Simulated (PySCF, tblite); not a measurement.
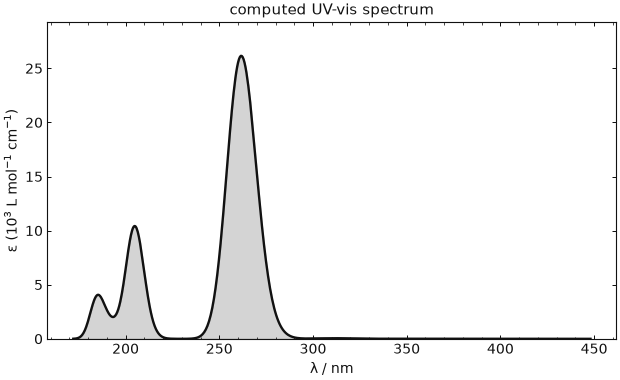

Computed absorption of C₄H₈BClSi₂, SMILES BC#C[C@@H]1[SiH2][C@@H]1[SiH2]Cl. Vertical TDDFT excitations, CAM-B3LYP/def2-SVPD in PySCF 2.14.0, at a GFN2-xTB geometry (a minimum by its frequencies), gas phase. The lowest 8 singlet states are shown; each is broadened by a Gaussian of 1/e half-width 0.20 eV.

Q: Where is the maximum of the broadened curve, and how high is it?

A: At about 4.7 eV (262 nm), with ε near 26000 L mol⁻¹ cm⁻¹.

Q: Which of the computed transitions is the brightest, and what character does the calculation give it?

A: S2 at 4.74 eV (262 nm), f = 0.323, mainly HOMO → LUMO (82 %).

Q: List the transitions behind the spectrum.

A:
```csv
state,E (eV),λ (nm),f,main character
S1,3.97,313,0.001,HOMO−1 → LUMO (86 %)
S2,4.74,262,0.323,HOMO → LUMO (82 %)
S3,6.03,206,0.037,HOMO → LUMO+2 (34 %)
S4,6.06,205,0.090,HOMO → LUMO+1 (52 %)
S5,6.26,198,0.006,HOMO−1 → LUMO+1 (32 %)
S6,6.44,192,0.012,HOMO−1 → LUMO+1 (44 %)
S7,6.64,187,0.001,HOMO−6 → LUMO (50 %)
S8,6.70,185,0.047,HOMO → LUMO+3 (65 %)
```

Caveats: the tight-binding geometry is rougher than a DFT one and adds to the error; one conformer of a flexible molecule; core orbitals are frozen in the response.

Wall time with 16 atoms in the input: TDDFT CAM-B3LYP/def2-SVPD in PySCF, 1.9 min, on one thread of Arm Neoverse N1. The hosts were shared, so the times are rough.
